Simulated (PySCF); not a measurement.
C₃H₆S (SMILES CC(C)=S)

The calculation's input:

```
{"job": {"kind": "nmr", "xc": "PBE0", "basis": "pcSseg-1"}, "charge": 0, "multiplicity": 1}
C     -1.244970    -0.162432     0.251909
C     -0.049676     0.348320    -0.475020
C      1.280083    -0.063993     0.053725
S     -0.190164     1.305636    -1.778891
H     -1.217988     0.161933     1.292839
H     -1.246400    -1.253125     0.251058
H     -2.161106     0.195613    -0.209849
H      2.083334     0.358497    -0.543852
H      1.391524     0.265625     1.087480
H      1.364246    -1.151420     0.048072
```

Run with:

```sh
OMP_NUM_THREADS=1 python probes_run.py task.json out
```

Geometry: GFN2-xTB.

These are results of PySCF 2.14.0, PBE0/pcSseg-1, SCF density, gas phase, non-relativistic, not measurements.

Q: What will maps of the electron density and electron localisation function show?

A: C–C (1.49 Å): the density is about 1.8 e/Å³ at the midpoint; the ELF peaks at about 0.95 between the atoms, as expected for localised, covalent bonding.
C–S (1.62 Å): ρ at the midpoint is about 1.6 e/Å³; the ELF peaks at about 0.90 between the atoms; localised, covalent bonding.
C–H (1.09 Å): ρ is about 2 e/Å³ halfway; the ELF climbs to about 1 towards the hydrogen, as it does in any bond to H; an ordinary covalent bond to hydrogen.

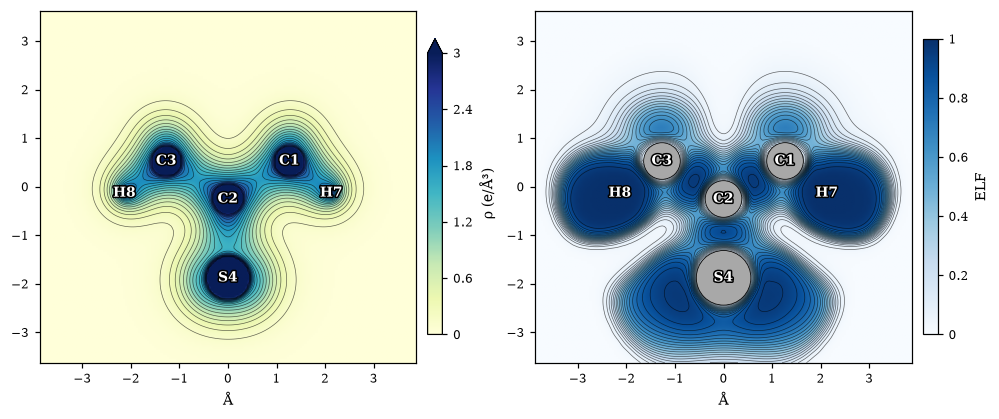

Computed electron density and electron localisation function on the plane of atoms C3, C2 and S4, in this order. Grey discs cover the atomic cores in the ELF map. 

The PBE0/pcSseg-1 NMR shielding run behind this (10 atoms in its input) took 8.9 s of wall time on one thread of AMD EPYC 7R13, with a peak memory of 0.5 GiB. The host was shared with other jobs.
